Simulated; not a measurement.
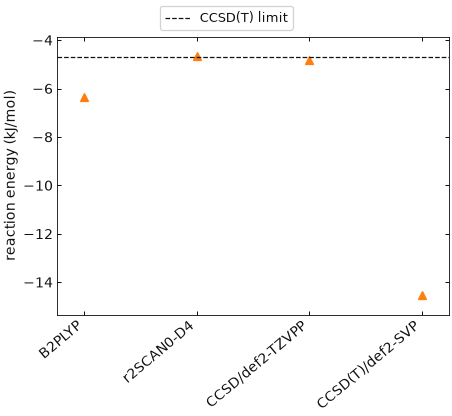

Electronic reaction energy of CH₆BNO₂ (COB(N)O) + SnHOF ([OH][Sn][F]) [singlet] → CH₃FOSn (C[O][Sn][F]) [singlet] + BNH₄O₂ (NB(O)O) (SMILES in brackets) at several levels (functionals in def2-TZVPP unless a basis is named), isolated molecules at PBE0-D4 triple-zeta geometries, minima by their frequencies, no zero-point or thermal terms. The line is frozen-core CCSD(T) at the basis limit (MP2 extrapolated from triple and quadruple zeta, plus CCSD(T) less MP2 in a smaller set). B2PLYP holds a correlation term that converges slowly with the basis, so part of the distance to the limit is basis error. No dispersion term is added to B2PLYP. The distance of CCSD/def2-TZVPP and CCSD(T)/def2-SVP to the limit includes basis error. Core potentials past Kr.

> What do zero-point energy and temperature add?

Zero-point change 0.3 kJ/mol; at 298.15 K and 1 bar the CCSD(T) limit plus thermal terms gives an enthalpy of reaction of −3.9 and a free energy of −5.5 kJ/mol (harmonic PBE0-D4 modes, ideal gas).

> Give the values.

| level | kJ/mol | less CCSD(T) limit |
| --- | --- | --- |
| B2PLYP | −6.4 | −1.7 |
| r2SCAN0-D4 | −4.6 | 0.1 |
| CCSD/def2-TZVPP | −4.8 | −0.1 |
| CCSD(T)/def2-SVP | −14.5 | −9.8 |
| CCSD(T) limit | −4.7 | 0.0 |

Known limits of this run: outer-core shells are correlated without core-valence functions, which makes the correlated values less sure; spin-orbit coupling is left out, and with Sn it can shift these values; one conformer of each flexible molecule.
